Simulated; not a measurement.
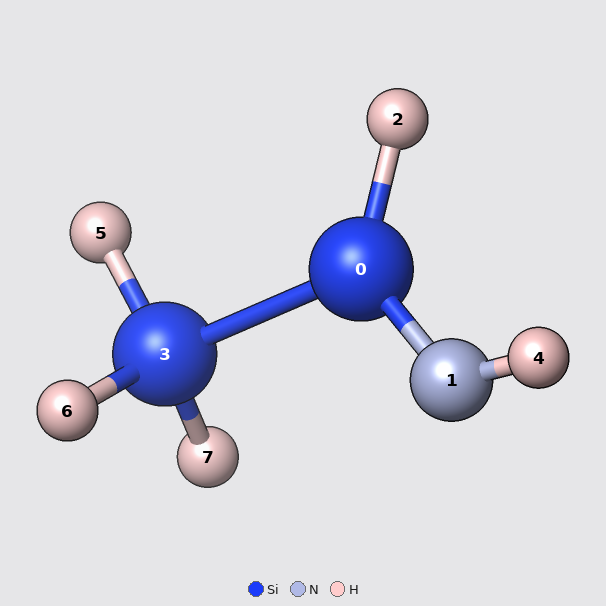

The structure as it stands in the input. Atoms are numbered from 0, in the order of the input.

Input:

```yaml
crystal:
  periodic: [false, false, false]
  atoms:
    - {symbol: Si, position_ang: [-0.406464, 1.051809, 0.303625]}
    - {symbol: N, position_ang: [0.049441, 1.355225, -1.207412]}
    - {symbol: H, position_ang: [-1.017243, 2.081254, 1.196005]}
    - {symbol: Si, position_ang: [-0.066569, -1.131001, 1.075646]}
    - {symbol: H, position_ang: [-0.038599, 2.250017, -1.667215]}
    - {symbol: H, position_ang: [-0.567202, -1.148390, 2.478565]}
    - {symbol: H, position_ang: [1.382074, -1.429619, 1.063020]}
    - {symbol: H, position_ang: [-0.864688, -2.066062, 0.253177]}
basis:
  gaussian: {orbitals: def2-TZVP}
hamiltonian: {xc: pbe0, dispersion: d4}
relax: {f_tol: 0.005, max_steps: 200}
```

What the program printed (its end):

```
mean field -17318.06749916 eV, -636.4272419865 hartree, gradient 2.2e-5 eV, S^2 0.000000; 1 other end points of the search recorded, 0 dependent functions left out
the calculation of the forces begins
reference -17318.06753148 eV, -636.4272431740 hartree; 20, 20 occupied and 115, 115 virtual orbitals, 911 factors
Total energy: -17318.20393358 eV, -636.4322558589 hartree
Atom 0 at    -0.403191     1.070195     0.279961 Å, force    -0.000043    -0.000641     0.000791 eV/Å
Atom 1 at     0.061677     1.335743    -1.227145 Å, force    -0.000044     0.000631    -0.000529 eV/Å
Atom 2 at    -1.019614     2.061133     1.220025 Å, force     0.000408    -0.000805    -0.000381 eV/Å
Atom 3 at    -0.082163    -1.095717     1.091234 Å, force     0.000085     0.000776    -0.001063 eV/Å
Atom 4 at    -0.038846     2.244566    -1.662644 Å, force    -0.000107    -0.000196     0.000409 eV/Å
Atom 5 at    -0.566568    -1.172733     2.494975 Å, force    -0.000140     0.000388     0.000014 eV/Å
Atom 6 at     1.364245    -1.427039     1.047926 Å, force    -0.000237    -0.000103     0.000350 eV/Å
Atom 7 at    -0.844788    -2.052916     0.251079 Å, force     0.000079    -0.000050     0.000409 eV/Å
Dipole moment:    -0.168114     0.066062     0.417293 e Å
```

Run time: the PBE0-D4/def2-TZVP relaxation behind this (8 atoms in its input) took 8.5 s on 4 threads (processor not recorded). The program was a development build.
